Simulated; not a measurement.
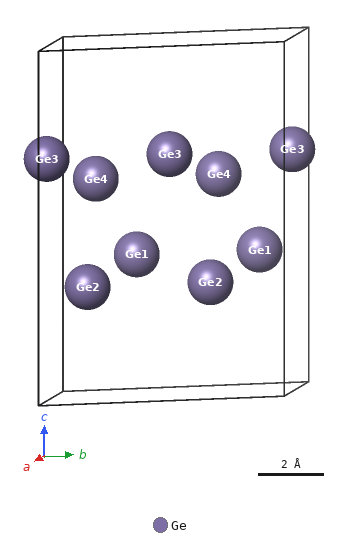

Figure 1. The structure as given in the input (spheres-only view of the 1 × 2 repeat of the cell, with the vacuum cut short, seen slightly off an axis; atoms are numbered from 1 in the order of the input). An atom can appear more than once, as a periodic image.

Run report: Ge, geometry relaxation (part 1 of 2)

- system: Ge (slab, 4 atoms in the cell)
- method: DFT PBE+D3(BJ), scalar-relativistic, plane waves, PAW, PAW set soft_1, no spin polarisation

The input holds or restrains some coordinates. Forces given for the steps count only the free coordinates. Figures and captions count atoms from 1; the log counts them from 0 in places.

Log
```
Engine: dft, aarch64-unknown-linux-gnu
Pseudopotentials: kind: paw
Pseudopotential: Ge, paw, valence charge 14, recommended cutoff 420 eV (normal), [file]
Functional definition: PBE
  parameter kappa = 0.804
  parameter beta = 0.06672455060314922
  exchange = pbe_x(kappa = kappa, mu = beta*pi^2/3)
  correlation = pbe_c(beta = beta)
Crystal: 4 atoms, lattice volume = 264.424 Å³
Basis set: ecut = 420 eV, 5223 PW (Γ), exchange–correlation on 54×54×256 points (8 copies of the dense FFT grid, shifted against one another)
Bands: 34, of which v1, the nominal top of the filled ones, is band 28 counted from 1 (27 counted from 0)
Symmetry: 1 space group operations
k-points: 41 of 81 (time reversal used)
Non-local potential: Ge, projectors of the file, l = 0: 2, l = 1: 2, l = 2: 3, l = 3: 1
PAW form: soft (Blöchl's): semilocal exchange-correlation on the pseudo side does not see the compensation charge
PAW one-centre angular grid: Ge, 590 points (default); XC on 64 Gauss nodes
Initial density: superposition of atomic densities (neutral atoms: chi_scale 0, normalization atom)
Initial wavefunctions: pseudopotential atomic-orbital guess
Functional: x = pbe(κ = 0.804, μ = 0.2195149727645171), c = pbe(β = 0.06672455060314922)
iter 1 solved again at ethr=1.70e-3 eV; its pass at ethr=3.10e-3 eV (dr2=9.54e-1 eV) is discarded
SCF iter   1: F=—  HF=-17179.417650 eV  |F-HF|=—  |Δ(HF+E_count)|=         —  Δρ=1.74e-2  dr2=9.63e-1  ethr=1.70e-3  p=0.000 e·Å  D=1.65e-6 V/Å  ΔV_dip=-0.00 eV  dr2_dipole=4.11e-9  V_vac-E_F(+/−)=5.81/5.81 eV  ⟨swp⟩=1.0  Hψ=7706  notcnv=0
efield: sawtooth ramp at fractional position 0.8255 (placed from the atoms, in the widest stretch of the axis that holds none; the zero of the levels goes with the place), width 0.0400; the density the first Hamiltonian is built on has a dipole p = 0.000 e·Å; the dipole correction subtracts the counter field D = 1.65e-6 V/Å, which shifts the + side's vacuum level by -0.00 eV against the − side's; the planar-averaged density in the ramp window peaks in size at 1.7e-6 e/Å³
preconditioner: auto → LDOS  [insulator: Δε(μ)=0.288 eV  Ē_g=21.960 eV  σ=0.100 eV  W_gap=0.59  n_scr=54 (ndim 8)  ℏωp=17.1 eV  f_vac=0.593  D(μ)=0.81/eV (n_scr^D=4)  ε∞_Penn≈1.6  β→1.0]
SCF iter   2: F=—  HF=-17179.272233 eV  |F-HF|=—  |Δ(HF+E_count)|=   1.45e-1  Δρ=4.59e-3  dr2=1.05e-1  ethr=1.70e-3  p=-0.000 e·Å  D=-2.08e-5 V/Å  ΔV_dip=0.00 eV  dr2_dipole=7.62e-7  V_vac-E_F(+/−)=4.46/4.46 eV  ⟨swp⟩=4.0  Hψ=2986  notcnv=0  defer=33
SCF iter   3: F=—  HF=-17179.256210 eV  |F-HF|=—  |Δ(HF+E_count)|=   1.60e-2  Δρ=1.67e-3  dr2=2.80e-2  ethr=1.87e-4  p=-0.000 e·Å  D=-8.20e-5 V/Å  ΔV_dip=0.00 eV  dr2_dipole=2.71e-6  V_vac-E_F(+/−)=4.72/4.72 eV  ⟨swp⟩=3.2  Hψ=2850  notcnv=0  defer=64
SCF iter   4: F=—  HF=-17179.250033 eV  |F-HF|=—  |Δ(HF+E_count)|=   6.18e-3  Δρ=5.20e-4  dr2=1.25e-3  ethr=5.00e-5  p=0.000 e·Å  D=2.79e-5 V/Å  ΔV_dip=-0.00 eV  dr2_dipole=7.14e-8  V_vac-E_F(+/−)=4.64/4.64 eV  ⟨swp⟩=2.5  Hψ=2099  notcnv=0  defer=64
SCF iter   5: F=—  HF=-17179.249579 eV  |F-HF|=—  |Δ(HF+E_count)|=   4.54e-4  Δρ=7.88e-5  dr2=4.66e-5  ethr=2.24e-6  p=0.000 e·Å  D=3.00e-6 V/Å  ΔV_dip=-0.00 eV  dr2_dipole=1.37e-10  V_vac-E_F(+/−)=4.62/4.62 eV  ⟨swp⟩=3.0  Hψ=2474  notcnv=0  defer=64
SCF iter   6: F=—  HF=-17179.249565 eV  |F-HF|=—  |Δ(HF+E_count)|=   1.39e-5  Δρ=2.51e-5  dr2=2.40e-6  ethr=8.31e-8  p=-0.000 e·Å  D=-4.92e-6 V/Å  ΔV_dip=0.00 eV  dr2_dipole=2.57e-9  V_vac-E_F(+/−)=4.62/4.62 eV  ⟨swp⟩=2.0  Hψ=1685  notcnv=0  defer=64
SCF iter   7: F=—  HF=-17179.249566 eV  |F-HF|=—  |Δ(HF+E_count)|=   1.22e-6  Δρ=7.24e-6  dr2=3.16e-7  ethr=4.02e-10  p=-0.000 e·Å  D=-9.66e-7 V/Å  ΔV_dip=0.00 eV  dr2_dipole=3.01e-10  V_vac-E_F(+/−)=4.61/4.61 eV  ⟨swp⟩=12.9  Hψ=7216  notcnv=0
iter 8 did not close the SCF: its close was put off until two iterations running show no level that it waits for move by more than its bar (scf_convergence_deferred on its scf_iter line)
SCF iter   8: F=-17179.249567 eV  HF=-17179.249566 eV  |F-HF|=3.55e-8  |Δ(HF+E_count)|=   8.00e-8  Δρ=2.24e-6  dr2=1.17e-8  ethr=4.02e-10  p=-0.000 e·Å  D=-2.12e-6 V/Å  ΔV_dip=0.00 eV  dr2_dipole=3.97e-12  V_vac-E_F(+/−)=4.61/4.61 eV  ⟨swp⟩=5.7  Hψ=5280  notcnv=0
SCF iter   9: F=-17179.249567 eV  HF=-17179.249567 eV  |F-HF|=6.05e-9  |Δ(HF+E_count)|=   3.35e-8  Δρ=5.89e-7  dr2=1.06e-9  ethr=2.08e-11  p=-0.000 e·Å  D=-1.87e-6 V/Å  ΔV_dip=0.00 eV  dr2_dipole=3.46e-13  V_vac-E_F(+/−)=4.61/4.61 eV  ⟨swp⟩=2.8  Hψ=4471  notcnv=0
SCF 1 converged in 9 iterations: F = -17179.249567 eV  dr2 = 1.06e-9
  greatest PAW one-centre occupation: 0.998 electrons in one spin orbital (limit 2), on the Ge atom at site 2 (counted from 0), in its partial waves of l = 2
relax step   1: F+E_penalty+E_count = -17179.24956651 eV  Δ(F+E_penalty+E_count) = +0.000e0 eV  max|allowed force component| = 2.608e-1 eV/Å  Δτ_max = 0.0000 Å  (9 SCF iters, dr2 threshold 2.25e-7 eV, accepted)
Initial density: handed on by an earlier stage of this run
Initial wavefunctions: those handed on with the density
iter 1 solved again at ethr=1.13e-4 eV; its pass at ethr=3.10e-3 eV (dr2=6.33e-2 eV) is discarded
SCF iter   1: F=—  HF=-17179.281420 eV  |F-HF|=—  |Δ(HF+E_count)|=         —  Δρ=5.31e-3  dr2=6.58e-2  ethr=1.13e-4  p=-0.000 e·Å  D=-4.48e-6 V/Å  ΔV_dip=0.00 eV  dr2_dipole=5.43e-3  V_vac-E_F(+/−)=4.52/4.52 eV  ⟨swp⟩=1.0  Hψ=5390  notcnv=0  defer=61
efield: sawtooth ramp at fractional position 0.8255 (handed on by an earlier solve), width 0.0400; the density the first Hamiltonian is built on has a dipole p = -0.000 e·Å; the dipole correction subtracts the counter field D = -4.48e-6 V/Å, which shifts the + side's vacuum level by +0.00 eV against the − side's; the planar-averaged density in the ramp window peaks in size at 9.8e-7 e/Å³
preconditioner: auto → LDOS  [insulator: Δε(μ)=0.209 eV  Ē_g=22.034 eV  σ=0.100 eV  W_gap=0.50  n_scr=54 (ndim 8)  ℏωp=17.1 eV  f_vac=0.616  D(μ)=0.79/eV (n_scr^D=4)  ε∞_Penn≈1.6  β→1.0]
SCF iter   2: F=—  HF=-17179.288019 eV  |F-HF|=—  |Δ(HF+E_count)|=   6.60e-3  Δρ=2.54e-3  dr2=7.55e-2  ethr=1.13e-4  p=0.012 e·Å  D=8.40e-3 V/Å  ΔV_dip=-0.16 eV  dr2_dipole=1.08e-2  V_vac-E_F(+/−)=4.38/4.54 eV  ⟨swp⟩=2.5  Hψ=2694  notcnv=0  defer=61
SCF iter   3: F=—  HF=-17179.274030 eV  |F-HF|=—  |Δ(HF+E_count)|=   1.40e-2  Δρ=4.83e-4  dr2=1.56e-3  ethr=1.13e-4  p=-0.000 e·Å  D=-7.48e-5 V/Å  ΔV_dip=0.00 eV  dr2_dipole=1.15e-4  V_vac-E_F(+/−)=4.54/4.54 eV  ⟨swp⟩=2.2  Hψ=1946  notcnv=0  defer=61
SCF iter   4: F=—  HF=-17179.273962 eV  |F-HF|=—  |Δ(HF+E_count)|=   6.80e-5  Δρ=1.06e-4  dr2=6.71e-5  ethr=2.79e-6  p=0.000 e·Å  D=2.78e-6 V/Å  ΔV_dip=-0.00 eV  dr2_dipole=1.66e-5  V_vac-E_F(+/−)=4.53/4.53 eV  ⟨swp⟩=2.2  Hψ=1911  notcnv=0  defer=62
SCF iter   5: F=—  HF=-17179.273959 eV  |F-HF|=—  |Δ(HF+E_count)|=   2.70e-6  Δρ=3.46e-5  dr2=1.20e-5  ethr=1.20e-7  p=0.000 e·Å  D=3.13e-4 V/Å  ΔV_dip=-0.01 eV  dr2_dipole=3.39e-6  V_vac-E_F(+/−)=4.53/4.54 eV  ⟨swp⟩=2.0  Hψ=2073  notcnv=0  defer=62
SCF iter   6: F=-17179.273959 eV  HF=-17179.273959 eV  |F-HF|=1.99e-7  |Δ(HF+E_count)|=   5.75e-7  Δρ=1.56e-5  dr2=7.78e-7  ethr=7.59e-9  p=0.000 e·Å  D=1.73e-4 V/Å  ΔV_dip=-0.00 eV  dr2_dipole=8.52e-10  V_vac-E_F(+/−)=4.53/4.54 eV  ⟨swp⟩=11.0  Hψ=5849  notcnv=0
SCF 2 converged in 6 iterations: F = -17179.273959 eV  dr2 = 7.78e-7
  greatest PAW one-centre occupation: 0.998 electrons in one spin orbital (limit 2), on the Ge atom at site 1 (counted from 0), in its partial waves of l = 2
relax step   2: F+E_penalty+E_count = -17179.27395860 eV  Δ(F+E_penalty+E_count) = -2.439e-2 eV  max|allowed force component| = 1.739e-1 eV/Å  Δτ_max = 0.1571 Å  (6 SCF iters, dr2 threshold 4.25e-6 eV, accepted)
SCF iter   1: F=—  HF=-17179.281254 eV  |F-HF|=—  |Δ(HF+E_count)|=         —  Δρ=1.62e-3  dr2=4.97e-3  ethr=1.22e-4  p=0.000 e·Å  D=1.73e-4 V/Å  ΔV_dip=-0.00 eV  dr2_dipole=9.01e-4  V_vac-E_F(+/−)=4.56/4.56 eV  ⟨swp⟩=3.6  Hψ=2935  notcnv=0  defer=66
efield: sawtooth ramp at fractional position 0.8255 (handed on by an earlier solve), width 0.0400; the density the first Hamiltonian is built on has a dipole p = 0.000 e·Å; the dipole correction subtracts the counter field D = 1.73e-4 V/Å, which shifts the + side's vacuum level by -0.00 eV against the − side's; the planar-averaged density in the ramp window peaks in size at 1.3e-6 e/Å³
preconditioner: auto → LDOS  [metal: Δε(μ)=0.064 eV  Ē_g=21.970 eV  σ=0.100 eV  W_gap=0.34  n_scr=54 (ndim 8)  ℏωp=17.1 eV  f_vac=0.613  D(μ)=0.68/eV (n_scr^D=4)  β→1.0]
SCF iter   2: F=—  HF=-17179.281686 eV  |F-HF|=—  |Δ(HF+E_count)|=   4.33e-4  Δρ=5.84e-4  dr2=6.38e-3  ethr=8.88e-6  p=-0.006 e·Å  D=-4.02e-3 V/Å  ΔV_dip=0.08 eV  dr2_dipole=2.74e-3  V_vac-E_F(+/−)=4.57/4.49 eV  ⟨swp⟩=3.0  Hψ=2952  notcnv=0  defer=66
SCF iter   3: F=—  HF=-17179.281063 eV  |F-HF|=—  |Δ(HF+E_count)|=   6.24e-4  Δρ=1.94e-4  dr2=1.19e-3  ethr=8.88e-6  p=0.002 e·Å  D=1.60e-3 V/Å  ΔV_dip=-0.03 eV  dr2_dipole=5.45e-4  V_vac-E_F(+/−)=4.52/4.55 eV  ⟨swp⟩=2.0  Hψ=1498  notcnv=0  defer=66
SCF iter   4: F=—  HF=-17179.280916 eV  |F-HF|=—  |Δ(HF+E_count)|=   1.47e-4  Δρ=6.67e-5  dr2=6.67e-5  ethr=2.13e-6  p=0.000 e·Å  D=3.03e-4 V/Å  ΔV_dip=-0.01 eV  dr2_dipole=2.66e-5  V_vac-E_F(+/−)=4.53/4.54 eV  ⟨swp⟩=1.1  Hψ=1338  notcnv=0  defer=66
SCF iter   5: F=-17179.280904 eV  HF=-17179.280906 eV  |F-HF|=1.95e-6  |Δ(HF+E_count)|=   9.70e-6  Δρ=1.11e-5  dr2=1.61e-6  ethr=3.38e-9  p=-0.000 e·Å  D=-3.82e-5 V/Å  ΔV_dip=0.00 eV  dr2_dipole=5.58e-7  V_vac-E_F(+/−)=4.53/4.53 eV  ⟨swp⟩=11.1  Hψ=6902  notcnv=0
SCF 3 converged in 5 iterations: F = -17179.280904 eV  dr2 = 1.61e-6
relax step   3: F+E_penalty+E_count = -17179.28090409 eV  Δ(F+E_penalty+E_count) = -6.945e-3 eV  max|allowed force component| = 9.821e-3 eV/Å  Δτ_max = 0.0566 Å  (5 SCF iters, dr2 threshold 1.89e-6 eV, accepted)
SCF iter   1: F=—  HF=-17179.280982 eV  |F-HF|=—  |Δ(HF+E_count)|=         —  Δρ=8.60e-5  dr2=1.49e-5  ethr=2.25e-7  p=-0.000 e·Å  D=-3.82e-5 V/Å  ΔV_dip=0.00 eV  dr2_dipole=1.08e-6  V_vac-E_F(+/−)=4.54/4.53 eV  ⟨swp⟩=2.0  Hψ=2400  notcnv=0  defer=8
efield: sawtooth ramp at fractional position 0.8255 (handed on by an earlier solve), width 0.0400; the density the first Hamiltonian is built on has a dipole p = -0.000 e·Å; the dipole correction subtracts the counter field D = -3.82e-5 V/Å, which shifts the + side's vacuum level by +0.00 eV against the − side's; the planar-averaged density in the ramp window peaks in size at 1.3e-6 e/Å³
preconditioner: auto → LDOS  [metal: Δε(μ)=0.071 eV  Ē_g=21.964 eV  σ=0.100 eV  W_gap=0.38  n_scr=54 (ndim 8)  ℏωp=17.1 eV  f_vac=0.613  D(μ)=0.66/eV (n_scr^D=4)  β→1.0]
SCF iter   2: F=—  HF=-17179.280886 eV  |F-HF|=—  |Δ(HF+E_count)|=   9.60e-5  Δρ=3.74e-5  dr2=1.82e-5  ethr=2.66e-8  p=-0.000 e·Å  D=-1.89e-4 V/Å  ΔV_dip=0.00 eV  dr2_dipole=4.57e-6  V_vac-E_F(+/−)=4.53/4.53 eV  ⟨swp⟩=2.0  Hψ=2871  notcnv=0  defer=8
SCF iter   3: F=—  HF=-17179.280884 eV  |F-HF|=—  |Δ(HF+E_count)|=   2.20e-6  Δρ=1.16e-5  dr2=2.87e-6  ethr=2.66e-8  p=0.000 e·Å  D=5.32e-5 V/Å  ΔV_dip=-0.00 eV  dr2_dipole=8.96e-7  V_vac-E_F(+/−)=4.53/4.53 eV  ⟨swp⟩=2.3  Hψ=1863  notcnv=0  defer=8
SCF iter   4: F=—  HF=-17179.280922 eV  |F-HF|=—  |Δ(HF+E_count)|=   3.78e-5  Δρ=3.15e-6  dr2=8.94e-8  ethr=5.13e-9  p=-0.000 e·Å  D=-4.06e-6 V/Å  ΔV_dip=0.00 eV  dr2_dipole=2.18e-8  V_vac-E_F(+/−)=4.53/4.53 eV  ⟨swp⟩=2.0  Hψ=1466  notcnv=0  defer=8
SCF iter   5: F=-17179.280922 eV  HF=-17179.280922 eV  |F-HF|=2.36e-9  |Δ(HF+E_count)|=   1.71e-8  Δρ=6.15e-7  dr2=3.51e-9  ethr=1.61e-11  p=-0.000 e·Å  D=-1.65e-5 V/Å  ΔV_dip=0.00 eV  dr2_dipole=1.08e-10  V_vac-E_F(+/−)=4.53/4.53 eV  ⟨swp⟩=7.8  Hψ=5837  notcnv=0
SCF 4 converged in 5 iterations: F = -17179.280922 eV  dr2 = 3.51e-9
relax step   4: F+E_penalty+E_count = -17179.28092159 eV  Δ(F+E_penalty+E_count) = -1.751e-5 eV  max|allowed force component| = 1.344e-3 eV/Å  Δτ_max = 0.0027 Å  (5 SCF iters, accepted)
```

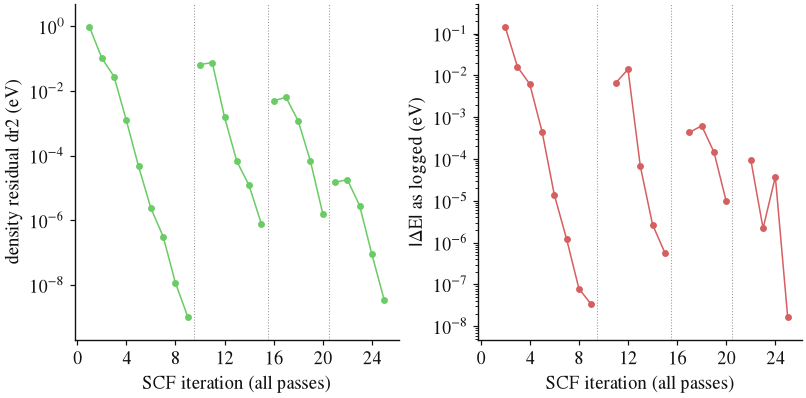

Figure 2. Convergence of the self-consistent field: density residual dr2 and size of the energy change against the SCF iteration. The dotted lines part the SCF passes of the relaxation: geometry steps, rejected trials and re-solves on a re-selected basis. The passes take 9, 6, 5 and 5 iterations.

Time and hardware: a run of the PBE+D3(BJ) relaxation behind this (4 atoms in its input) took 2.2 min of wall time on one thread of Arm Neoverse V2, with a peak memory of 0.57 GiB. The command was `dft run input.yaml --threads 1 --pin off --max-ram 3072MiB --backend cpu --events-out ev --progress --plain --runs-dir out`. The host was shared with other jobs. The program was a development build.
